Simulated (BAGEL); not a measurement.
# HF/cc-pVTZ (density fitting with cc-pvqz-jkfit) run of H2O3 (trioxidane)

What is the vertical ionisation energy of H2O3 (trioxidane) at HF/cc-pVTZ (density fitting with cc-pvqz-jkfit)? 

The results are computed with BAGEL 1.2.2.

## (1) The molecule

H2O3: 5 atoms, total charge 0, spin state singlet. SMILES: `OOO`. Geometry: relaxed at PBE0-D4/def2-TZVP. This is a higher conformer, about 11 kJ/mol above the lowest found by a separate search.

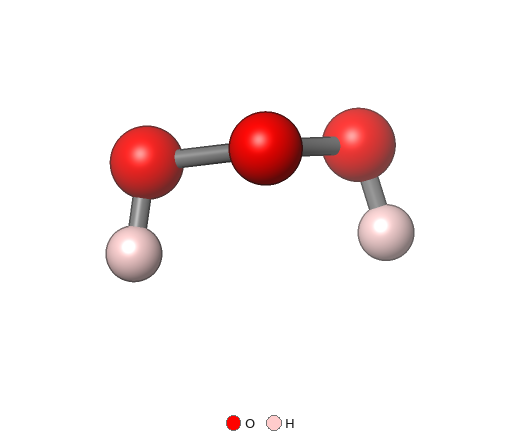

The structure, seen from a chosen angle (oxygen red, hydrogen pink).

## (2) A single-point energy at HF/cc-pVTZ (density fitting with cc-pvqz-jkfit)

calc.json reads:

```json
{ "bagel": [

{
  "title": "molecule",
  "basis": "cc-pvtz.json",
  "df_basis": "cc-pvqz-jkfit",
  "angstrom": true,
  "geometry": [
    { "atom": "O", "xyz": [   -0.968320,   -0.699970,   -0.146130 ] },
    { "atom": "O", "xyz": [   -0.133650,   -0.043580,    0.770240 ] },
    { "atom": "O", "xyz": [    1.173090,   -0.066850,    0.261080 ] },
    { "atom": "H", "xyz": [   -1.310410,    0.028200,   -0.685190 ] },
    { "atom": "H", "xyz": [    1.239280,    0.782200,   -0.199990 ] }
  ]
},
{ "title": "hf" },
{ "title": "print", "file": "orbitals.molden", "orbitals": true }

]}
```

The basis set cc-pVTZ is read from a file made from the Basis Set Exchange's data (not shown).

The run is started by

```bash
$ BAGEL_NUM_THREADS=1 BAGEL calc.json > calc.out
```

Log:

```text
* using 1 threads per process

  ===============================================================
  ===============================================================

  *** Geometry ***

  { "atom" : "O", "xyz" : [     -1.829860,     -1.322752,     -0.276146 ] },
  { "atom" : "O", "xyz" : [     -0.252562,     -0.082354,      1.455543 ] },
  { "atom" : "O", "xyz" : [      2.216819,     -0.126328,      0.493370 ] },
  { "atom" : "H", "xyz" : [     -2.476316,      0.053290,     -1.294821 ] },
  { "atom" : "H", "xyz" : [      2.341900,      1.478144,     -0.377926 ] },

  Number of auxiliary basis functions:      420

  Since a DF basis is specified, we compute 2- and 3-index integrals:
    o Being stored without compression. Storage requirement is 0.047 GB

  Number of basis functions:      118
  Number of electrons      :       26

    * METHOD: MOLECULE                             0.19

  *** RHF ***

  === Nuclear Repulsion ===
    79.8551816604

      * DIIS with orbital gradients will be used.

  === RHF iteration (cc-pvtz.json) ===
      0       -225.48399043          0.01654833           0.06
      1       -225.57653141          0.01054197           0.06
      2       -225.62810446          0.00191441           0.06
      3       -225.63042435          0.00073281           0.06
      4       -225.63083229          0.00019328           0.06
      5       -225.63088783          0.00006402           0.06
      6       -225.63089559          0.00002277           0.06
      7       -225.63089669          0.00000644           0.06
      8       -225.63089674          0.00000326           0.06
      9       -225.63089675          0.00000203           0.06
     10       -225.63089676          0.00000064           0.06
     11       -225.63089676          0.00000025           0.06
     12       -225.63089676          0.00000007           0.06
     13       -225.63089676          0.00000002           0.06
     14       -225.63089676          0.00000001           0.06
     15       -225.63089676          0.00000000           0.06
    * SCF iteration converged.

    * Permanent dipole moment:
           (    0.163959,    -1.066235,     0.794799) a.u.

    * METHOD: HF                                   1.07

    * METHOD: PRINT                                0.02

  ===============================================================
```

Wall time 1.5 s (1 thread of Arm Neoverse V2, shared host); peak memory 0.12 GiB.

## (3) The doublet cation at the same level

job.json reads:

```json
{ "bagel" : [

{
  "title" : "molecule",
  "basis" : "cc-pvtz.json",
  "df_basis" : "cc-pvqz-jkfit",
  "angstrom" : "true",
  "geometry" : [
    { "atom" : "O", "xyz" : [   -0.968320,   -0.699970,   -0.146130 ] },
    { "atom" : "O", "xyz" : [   -0.133650,   -0.043580,    0.770240 ] },
    { "atom" : "O", "xyz" : [    1.173090,   -0.066850,    0.261080 ] },
    { "atom" : "H", "xyz" : [   -1.310410,    0.028200,   -0.685190 ] },
    { "atom" : "H", "xyz" : [    1.239280,    0.782200,   -0.199990 ] }
  ]
},
{ "title" : "uhf", "charge" : 1, "nopen" : 1 },
{ "title" : "print", "file" : "orbitals.molden", "orbitals" : "true" }

]}
```

The basis set cc-pVTZ is read from a file made from the Basis Set Exchange's data (not shown).

The run is started by

```bash
$ BAGEL_NUM_THREADS=1 BAGEL job.json > job.out
```

Log:

```text
* using 1 threads per process

  ===============================================================
  ===============================================================

  *** Geometry ***

  { "atom" : "O", "xyz" : [     -1.829860,     -1.322752,     -0.276146 ] },
  { "atom" : "O", "xyz" : [     -0.252562,     -0.082354,      1.455543 ] },
  { "atom" : "O", "xyz" : [      2.216819,     -0.126328,      0.493370 ] },
  { "atom" : "H", "xyz" : [     -2.476316,      0.053290,     -1.294821 ] },
  { "atom" : "H", "xyz" : [      2.341900,      1.478144,     -0.377926 ] },

  Number of auxiliary basis functions:      420

  Since a DF basis is specified, we compute 2- and 3-index integrals:
    o Being stored without compression. Storage requirement is 0.047 GB

  Number of basis functions:      118
  Number of electrons      :       26

    * METHOD: MOLECULE                             0.19

  *** Open-shell HF ***

  === Nuclear Repulsion ===
    79.8551816604

      * DIIS with orbital gradients will be used.

  === UHF iteration (cc-pvtz.json) ===
      0       -224.99605604          0.04465729           0.12
      1       -225.05248935          0.03886103           0.12
      2       -225.08516789          0.03735831           0.12
      3       -225.23299427          0.00351615           0.12
      4       -225.24080804          0.00158488           0.12
      5       -225.24299598          0.00063016           0.12
      6       -225.24353994          0.00018557           0.12
      7       -225.24373488          0.00012100           0.12
      8       -225.24389357          0.00010147           0.12
      9       -225.24400301          0.00009185           0.12
     10       -225.24421984          0.00008095           0.12
     11       -225.24439988          0.00006139           0.12
     12       -225.24442861          0.00003120           0.12
     13       -225.24441711          0.00001694           0.12
     14       -225.24442738          0.00001259           0.12
     15       -225.24443060          0.00000851           0.12
     16       -225.24443602          0.00000679           0.12
     17       -225.24443951          0.00000348           0.13
     18       -225.24444085          0.00000206           0.12
     19       -225.24444124          0.00000136           0.12
     20       -225.24444140          0.00000088           0.12
     21       -225.24444143          0.00000063           0.12
     22       -225.24444145          0.00000054           0.12
     23       -225.24444145          0.00000048           0.12
     24       -225.24444146          0.00000036           0.12
     25       -225.24444146          0.00000018           0.12
     26       -225.24444146          0.00000008           0.12
     27       -225.24444146          0.00000005           0.12
     28       -225.24444146          0.00000002           0.14
     29       -225.24444146          0.00000002           0.12
     30       -225.24444146          0.00000001           0.12
     31       -225.24444146          0.00000001           0.12
     32       -225.24444146          0.00000001           0.12
    * SCF iteration converged.

    * S^2 (UHF) is 0.8032

    * Permanent dipole moment:
           (    0.230597,    -1.225042,     0.691029) a.u.

    * METHOD: UHF                                  4.09

    * METHOD: PRINT                                0.02

  ===============================================================
```

Run time: 4.5 s. Hardware: 1 thread of Arm Neoverse V2, shared host; peak memory 0.11 GiB.

## (4) Results

At HF/cc-pVTZ (density fitting with cc-pvqz-jkfit):

```
                                          quantity          value
                        singlet H2O3: total energy  -225.63090 Eh
                       singlet H2O3: dipole moment         3.41 D
                         singlet H2O3: HOMO energy      -13.44 eV
                         singlet H2O3: LUMO energy        3.43 eV
                       singlet H2O3: HOMO–LUMO gap       16.87 eV
                      doublet cation: total energy  -225.24444 Eh
                              doublet cation: ⟨S²⟩          0.803
vertical ionisation energy (to the doublet cation)      10.516 eV
```

In words: Removing an electron at fixed nuclei costs 10.52 eV (1015 kJ/mol). The negative HOMO energy of the first species, 13.44 eV, lies 2.92 eV above that difference.
